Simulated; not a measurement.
# States across Ag/MgO/Au

The density of states of Ag/MgO/Au, layer by layer along the current (PBE). Dotted lines bound the barrier, the dashed one is the Fermi level; the scale's end colour stands for higher values too. The parts are Ag fcc (001), MgO rock salt (001) and Au fcc (001). To fit on one net, parts of the stack are strained in the plane by up to 2.4 %. Spin–orbit coupling is left out. The stack stands between vacuum, so its outermost layers are free surfaces.

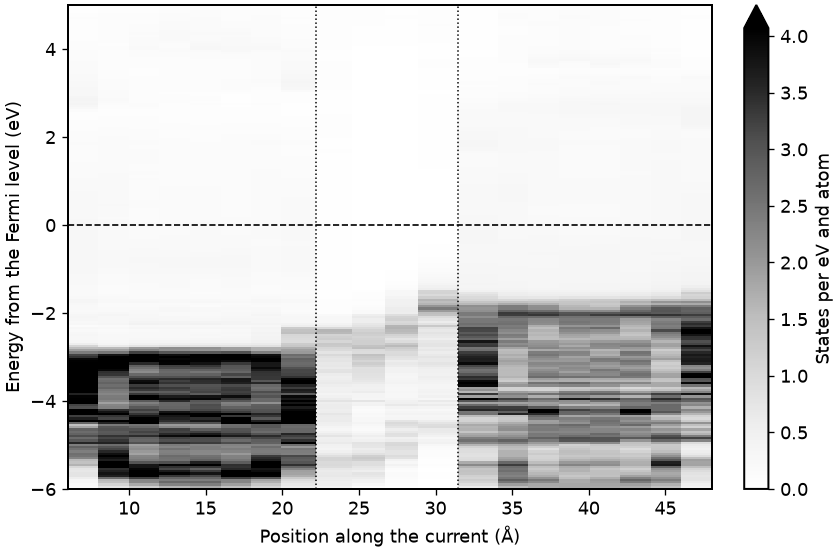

Within 0.15 eV of the Fermi level the layers inside the left electrode have about 0.18 states per eV and atom and those inside the right one about 0.23; the barrier's first layer has 0.039 (Mg/O), its last one 0.025 (Mg/O), and those between them about 0.0032. States of a metal reach a little way into an insulator beside it; here few of them are left in the middle.

Unless a measurement is named, the values are calculated.

Measured cost: 2.5 min on 4 threads of AMD EPYC 7R43 (Zen 3), shared host (SCF, transmission and DOS, PBE, MgAg2Au2O, 24 atoms, k-mesh 10×10×1, cutoff 420 eV).
